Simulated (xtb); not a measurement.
# Run report: GaSbNH₄F, property calculation

The run: property calculation of GaSbNH₄F, SMILES [NH2][Ga]([F])[SbH2]. Method and program: GFN2-xTB, ALPB solvent methanol (xtb 6.7.1).

The geometry was optimised with GFN2-xTB.

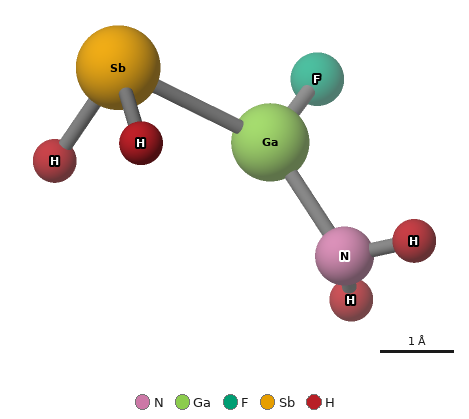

Fig. 1: The structure as given in the input (ball-and-stick view, seen at an oblique angle). Sticks mark near contacts. Bond lengths as drawn: F–Ga 1.82 Å, Ga–N 1.90 Å, Ga–Sb 2.59 Å, H–N 1.02 Å and H–Sb 1.70 to 1.71 Å.

### The input (geo.gen)
```
8 C
 N Ga F Sb H
   1  1     -0.27559400      1.65192400      0.26727100
   2  2      0.62096800     -0.02407900      0.17686400
   3  3      2.15059100     -0.00816500      1.16306700
   4  4      0.03225900     -2.24228500     -1.01884600
   5  5     -0.41552000      1.95212500      1.23389000
   6  5      0.24833800      2.41022700     -0.17159800
   7  5     -1.11481100     -1.35363500     -1.89771100
   8  5     -1.15413100     -2.44321000      0.19126400
```

### File detailed.inp
```
$gbsa
   gbsagrid=vtight
$end
```

Launch command:
```bash
xtb geo.gen --cma --ceh --alpb methanol --input detailed.inp --gfn 2 > out.txt 2> xtb.err
```

### Log
```
* xtb version 6.7.1
   ID    Z sym.   atoms
    1    7 N      1
    2   31 Ga     2
    3    9 F      3
    4   51 Sb     4
    5    1 H      5-8

           -------------------------------------------------
          |                Calculation Setup                |
           -------------------------------------------------

          program call               : xtb geo.gen --cma --ceh --alpb methanol --input detailed.inp --gfn 2
          coordinate file            : geo.gen
          omp threads                :                     1

########################################################################
[WARNING] Please study the warnings concerning your input carefully
-1- readin_getIntValue: could not parse 'vtight'
########################################################################
------------------------------------
 Calculation of CEH charges
 CEH charges written to ceh.charges
------------------------------------

           -------------------------------------------------
          |                 G F N 2 - x T B                 |
           -------------------------------------------------

      * Hamiltonian:
        H0-scaling (s, p, d)           1.850000    2.230000    2.230000
        zeta-weighting                 0.500000
      * Dispersion:
        s8                             2.700000
        a1                             0.520000
        a2                             5.000000
        s9                             5.000000
      * Repulsion:
        kExp                           1.500000    1.000000
        rExp                           1.000000
      * Coulomb:
        alpha                          2.000000
        third order                    shell-resolved
        anisotropic                    true
        a3                             3.000000
        a5                             4.000000
        cn-shift                       1.200000
        cn-exp                         4.000000
        max-rad                        5.000000

      * Solvation model:               ALPB
        Solvent                        methanol
        Parameter file                 internal GFN2-xTB/ALPB
        Dielectric constant                3.2700E+01
        Reference state                gsolv [1 M gas/solution]
        Free energy shift                  3.9449E-03 Eh       2.4755E+00 kcal/mol
        Temperature                        2.9815E+02 K
        Density                            7.9200E-01 kg/L
        Solvent mass                       3.2040E+01 g/mol
        Interaction kernel             P16
        Born radius scaling (c1)           1.6600E+00
        Born radii integrator          GBOBC
        Born offset                        0.0000E+00 a0       0.0000E+00 AA
        H-bond correction              true
        Ion screening                  false
        Surface tension                    1.0000E-05 Eh       1.5569E+01 dyn/cm
        Grid points                               230 per atom

          ...................................................
          :                      SETUP                      :
          :.................................................:
          :  # basis functions                  32          :
          :  # atomic orbitals                  30          :
          :  # shells                           14          :
          :  # electrons                        24          :
          :  max. iterations                   250          :
          :  Hamiltonian                  GFN2-xTB          :
          :  restarted?                      false          :
          :  GBSA solvation                   true          :
          :  PC potential                    false          :
          :  electronic temp.          300.0000000     K    :
          :  accuracy                    1.0000000          :
          :  -> integral cutoff          0.2500000E+02      :
          :  -> integral neglect         0.1000000E-07      :
          :  -> SCF convergence          0.1000000E-05 Eh   :
          :  -> wf. convergence          0.1000000E-03 e    :
          :  Broyden damping             0.4000000          :
          :  net charge                          0          :
          :  unpaired electrons                  0          :
          ...................................................

 iter      E             dE          RMSdq      gap      omega  full diag
   1    -13.1922921 -0.131923E+02  0.151E+01    2.87       0.0  T
   2    -13.2122965 -0.200044E-01  0.964E+00    2.85       1.0  T
   3    -13.2169490 -0.465255E-02  0.616E+00    3.24       1.0  T
   4    -13.2463374 -0.293884E-01  0.246E+00    2.85       1.0  T
   5    -13.2480698 -0.173239E-02  0.751E-01    3.04       1.0  T
   6    -13.2485820 -0.512232E-03  0.362E-01    3.00       1.0  T
   7    -13.2486208 -0.387688E-04  0.560E-02    2.99       1.0  T
   8    -13.2486207  0.100955E-06  0.425E-02    3.00       1.0  T
   9    -13.2486216 -0.915422E-06  0.114E-02    2.99       3.1  T
  10    -13.2486215  0.527828E-07  0.982E-03    2.99       3.6  T
  11    -13.2486216 -0.893623E-07  0.158E-03    2.99      22.3  T
  12    -13.2486216 -0.832230E-09  0.304E-04    2.99     116.5  T
  13    -13.2486216 -0.598579E-10  0.972E-05    2.99     363.7  T

   *** convergence criteria satisfied after 13 iterations ***

         #    Occupation            Energy/Eh            Energy/eV
      -------------------------------------------------------------
         1        2.0000           -0.8419351             -22.9102
       ...           ...                  ...                  ...
         6        2.0000           -0.4689382             -12.7605
         7        2.0000           -0.4681676             -12.7395
         8        2.0000           -0.4624793             -12.5847
         9        2.0000           -0.4511367             -12.2761
        10        2.0000           -0.4305658             -11.7163
        11        2.0000           -0.4009713             -10.9110
        12        2.0000           -0.3783860             -10.2964 (HOMO)
        13                         -0.2683582              -7.3024 (LUMO)
        14                         -0.2428299              -6.6077
        15                         -0.1536038              -4.1798
        16                         -0.1292253              -3.5164
        17                         -0.0739925              -2.0134
       ...                                ...                  ...
        30                          1.4956336              40.6983
      -------------------------------------------------------------
                  HL-Gap            0.1100278 Eh            2.9940 eV
             Fermi-level           -0.3233721 Eh           -8.7994 eV

 SCC (total)                   0 d,  0 h,  0 min,  0.004 sec
 SCC setup                      ...        0 min,  0.000 sec (  3.920%)
 Dispersion                     ...        0 min,  0.000 sec (  0.651%)
 classical contributions        ...        0 min,  0.000 sec (  0.183%)
 integral evaluation            ...        0 min,  0.001 sec ( 15.003%)
 iterations                     ...        0 min,  0.002 sec ( 50.931%)
 molecular gradient             ...        0 min,  0.001 sec ( 27.606%)
 printout                       ...        0 min,  0.000 sec (  1.520%)

         :::::::::::::::::::::::::::::::::::::::::::::::::::::
         ::                     SUMMARY                     ::
         :::::::::::::::::::::::::::::::::::::::::::::::::::::
         :: total energy             -13.200007183173 Eh    ::
         :: total w/o Gsasa/hb       -13.190251786795 Eh    ::
         :: gradient norm              0.006713446702 Eh/a0 ::
         :: HOMO-LUMO gap              2.994008812119 eV    ::
         ::.................................................::
         :: SCC energy               -13.248616303529 Eh    ::
         :: -> isotropic ES            0.061103691436 Eh    ::
         :: -> anisotropic ES          0.000658149054 Eh    ::
         :: -> anisotropic XC          0.002428329944 Eh    ::
         :: -> dispersion             -0.004649340764 Eh    ::
         :: -> Gsolv                  -0.014383233135 Eh    ::
         ::    -> Gelec               -0.004627836758 Eh    ::
         ::    -> Gsasa               -0.011124069026 Eh    ::
         ::    -> Ghb                 -0.002576247169 Eh    ::
         ::    -> Gshift               0.003944919816 Eh    ::
         :: repulsion energy           0.048609120356 Eh    ::
         :: add. restraining           0.000000000000 Eh    ::
         :: total charge              -0.000000000000 e     ::
         :::::::::::::::::::::::::::::::::::::::::::::::::::::

           -------------------------------------------------
          |                Property Printout                |
           -------------------------------------------------

    * Orbital Energies and Occupations

         #    Occupation            Energy/Eh            Energy/eV
      -------------------------------------------------------------
         1        2.0000           -0.8419351             -22.9102
         2        2.0000           -0.7708639             -20.9763
         3        2.0000           -0.5881550             -16.0045
         4        2.0000           -0.5272082             -14.3461
         5        2.0000           -0.4982777             -13.5588
         6        2.0000           -0.4689382             -12.7605
         7        2.0000           -0.4681676             -12.7395
         8        2.0000           -0.4624793             -12.5847
         9        2.0000           -0.4511367             -12.2761
        10        2.0000           -0.4305658             -11.7163
        11        2.0000           -0.4009713             -10.9110
        12        2.0000           -0.3783860             -10.2964 (HOMO)
        13                         -0.2683582              -7.3024 (LUMO)
        14                         -0.2428299              -6.6077
        15                         -0.1536038              -4.1798
        16                         -0.1292253              -3.5164
        17                         -0.0739925              -2.0134
        18                         -0.0621105              -1.6901
        19                          0.0129281               0.3518
        20                          0.0495072               1.3472
        21                          0.0629402               1.7127
        22                          0.0836108               2.2752
        23                          0.1100849               2.9956
       ...                                ...                  ...
        30                          1.4956336              40.6983
      -------------------------------------------------------------
                  HL-Gap            0.1100278 Eh            2.9940 eV
             Fermi-level           -0.3233721 Eh           -8.7994 eV

     #   Z          covCN         q      C6AA      α(0)
     1   7 N        2.522    -0.422    31.022     8.272
     2  31 Ga       2.416     0.112   215.910    32.952
     3   9 F        0.689    -0.350    12.917     4.243
     4  51 Sb       2.800     0.362   358.857    36.069
     5   1 H        0.861     0.204     1.084     1.631
     6   1 H        0.860     0.202     1.095     1.639
     7   1 H        0.940    -0.044     3.953     3.108
     8   1 H        0.938    -0.065     4.475     3.307

 Mol. C6AA /au·bohr⁶  :       2335.481459
 Mol. C8AA /au·bohr⁸  :     168794.764099
 Mol. α(0) /au        :         91.221617

Wiberg/Mayer (AO) data.
largest (>0.10) Wiberg bond orders for each atom

 ---------------------------------------------------------------------------
     #   Z sym  total        # sym  WBO       # sym  WBO       # sym  WBO
 ---------------------------------------------------------------------------
     1   7 N    3.173 --     2 Ga   1.098     6 H    0.895     5 H    0.894
                             4 Sb   0.243
     2  31 Ga   3.170 --     1 N    1.098     3 F    1.048     4 Sb   0.753
     3   9 F    1.159 --     2 Ga   1.048
     4  51 Sb   2.875 --     7 H    0.913     8 H    0.894     2 Ga   0.753
                             1 N    0.243
     5   1 H    0.958 --     1 N    0.894
     6   1 H    0.959 --     1 N    0.895
     7   1 H    0.998 --     4 Sb   0.913
     8   1 H    0.996 --     4 Sb   0.894
 ---------------------------------------------------------------------------

Topologies differ in total number of bonds
Writing topology from bond orders to xtbtopo.mol

molecular dipole:
                 x           y           z       tot (Debye)
 q only:        0.802       1.346       0.315
   full:        0.983       1.036       0.331       3.726
molecular quadrupole (traceless):
                xx          xy          yy          xz          yz          zz
 q only:       14.444       3.904     -15.069       0.773      -1.349       0.626
  q+dip:       15.248       1.220     -16.579       1.220      -1.524       1.331
   full:       12.845       3.187     -17.367       1.211      -1.917       4.522

           -------------------------------------------------
          | TOTAL ENERGY              -13.200007183173 Eh   |
          | GRADIENT NORM               0.006713446702 Eh/α |
          | HOMO-LUMO GAP               2.994008812119 eV   |
           -------------------------------------------------

------------------------------------------------------------------------
------------------------------------------------------------------------
 total:
 *  cpu-time:     0 d,  0 h,  0 min,  0.011 sec
 * ratio c/w:     1.000 speedup
 SCF:
 *  cpu-time:     0 d,  0 h,  0 min,  0.004 sec
 * ratio c/w:     0.999 speedup
```

### Standard error
```
normal termination of xtb
```

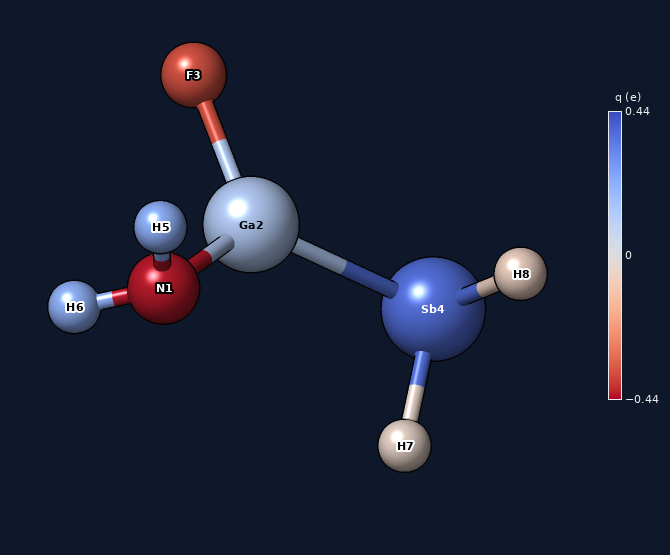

Fig. 2: Mulliken charges, as the colour of each atom (ball-and-stick view, seen at a tilt; atoms are numbered from 1 in the order of the input). By element: N −0.42, Ga +0.11, F −0.35, Sb +0.36 and H −0.07 to +0.20 e.

### Key numbers

```json
{"quantity": "outcome", "value": "converged"}
{"quantity": "electrons treated", "value": "24"}
{"quantity": "total energy", "value": "−13.200007 hartree"}
{"quantity": "dispersion energy", "value": "−0.004649 hartree"}
{"quantity": "solvation energy", "value": "−0.014383 hartree"}
{"quantity": "basis functions", "value": "32"}
{"quantity": "HOMO", "value": "−10.30 eV"}
{"quantity": "LUMO", "value": "−7.30 eV"}
{"quantity": "dipole moment", "value": "3.73 D"}
{"quantity": "hardware", "value": "1 thread of Intel Xeon (Granite Rapids), 16 GiB of memory available, shared host"}
{"quantity": "peak memory", "value": "0.068 GiB"}
```

### Remarks

Settings chosen away from the usual ones: method = gfn2-xtb; task = ceh; x = {"surface_grid": "vtight"}; geo = {"prev": 1}; partner = base; sm = ALPB; solvent = methanol. Notes on the run: -1- readin_getIntValue: could not parse 'vtight'.
